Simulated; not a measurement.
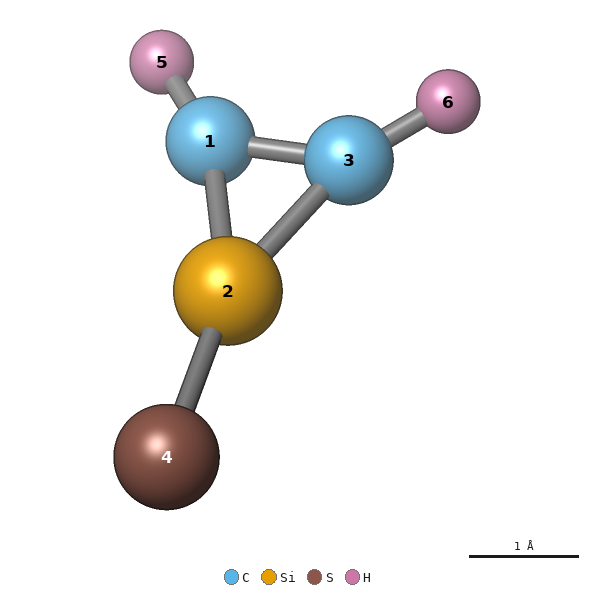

Orthographic view. Distant atoms are faded towards the background colour. The geometry was computed by an optimisation with PBE0-D4/def2-TZVP. No frequency run is at hand to confirm it as a minimum.

Give the geometry as a Z-matrix, atoms in numerical order, with these reference atoms: 2 to 1; 3 to 1, 2; 4 to 2, 1, 3; 5 to 1, 3, 2; 6 to 3, 1, 5.

```
C  
Si   1   1.768
C    1   1.366   2    67.3
S    2   1.934   1   157.3   3   180.0
H    1   1.085   3   132.4   2   180.0
H    3   1.085   1   132.4   5     0.0
```

The PBE0-D4/def2-TZVP run behind this (6 atoms in its input) took 18 s on 2 threads of Arm Neoverse V2. The host was shared, so the time is rough. The program was a development build.
